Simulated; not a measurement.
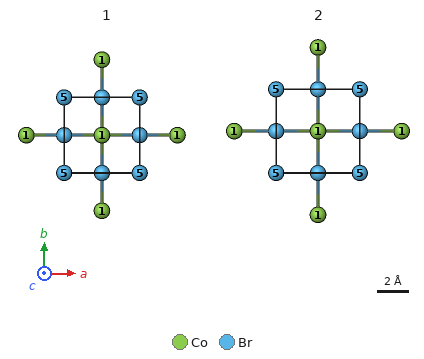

Two geometries of crystalline CoBr4 (a generated structure, set up in Pm-3m) (coarse preliminary run), drawn at one scale. One is the start of a relaxation, the other its converged end. Style: ball-and-stick. Shown: the cell of the calculation, along the c axis.

Level of theory: DFT PBE, scalar-relativistic, plane waves, PAW. Set-up: plane-wave cutoff 420 eV; k-point mesh 4 × 4 × 4; occupations gaussian; smearing width 0.1 eV; collinear spin; cell and atoms relaxed; force threshold 0.04 eV/Å; at most 70 steps.

> Which one is relaxed?

Structure 1 is the relaxed one. The energy falls by 154 meV per atom in 3 accepted moves (5 points after the start). All forces vanish by symmetry, so only the cell relaxes. The pressure goes from −4.59 to −0.05 GPa. The line search rejected the trial step at point 3 of the run. At 1 point the geometry stayed and the basis and grid were re-selected for the new cell (energy shift of 1.2 meV per atom at most each time). The atoms keep their places relative to the cell (all moves are under 0.005 Å). The volume changes by −26.4 %, with a = b = c 5.507 → 4.972 Å (−9.7 %). Some distances before and after: Br–Co 2.753 → 2.486 Å. The space group stays Pm-3m (No. 221). The run may lie on a higher electronic state than the lowest, so the end point isn't shown to be the ground-state structure. The run took 47 s on 1 thread of AMD EPYC 9R45 96-Core Processor (Zen 5) (shared host), peak memory 0.65 GiB.
